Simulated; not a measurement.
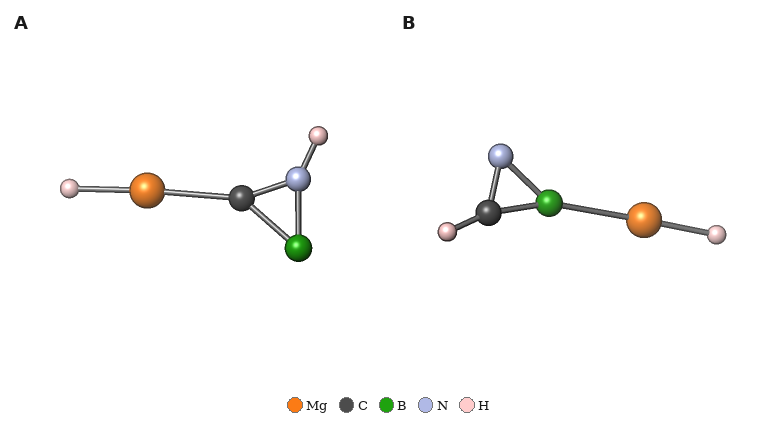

2 stationary structures of one formula. Geometries: PBE0-D4/def2-TZVP. Electronic energies: RHF-CCSD(T) (frozen core)/def2-TZVPP, without zero-point energy. No frequency run is at hand to confirm each as a minimum.

### Which is lowest in energy, and by how much?

B is lowest (Cs); A lies 50.5 kcal/mol above it (Cs).

Give E(B) − E(A) in kcal/mol at these levels too: B3LYP-D4/def2-TZVPP; RHF-CCSD(T) (frozen core)/def2-TZVPP; PBE0-D4/def2-TZVP; ωB97M-V/def2-TZVPP; PBE-D4/def2-TZVPP; PBE0-D4/def2-TZVPP; r2SCAN-D4/def2-TZVPP.

| level | E(B) − E(A) (kcal/mol) |
| --- | --- |
| B3LYP-D4/def2-TZVPP | −52.0 |
| RHF-CCSD(T) (frozen core)/def2-TZVPP | −50.5 |
| PBE0-D4/def2-TZVP | −53.6 |
| ωB97M-V/def2-TZVPP | −51.0 |
| PBE-D4/def2-TZVPP | −52.5 |
| PBE0-D4/def2-TZVPP | −53.4 |
| r2SCAN-D4/def2-TZVPP | −52.9 |

Run times: 14 timed runs behind this (inputs of 6 atoms) took 1.8 to 35 s of wall time each (median 3.4 s), on 2 threads of Arm Neoverse V1. The hosts were shared, and the program was a development build.
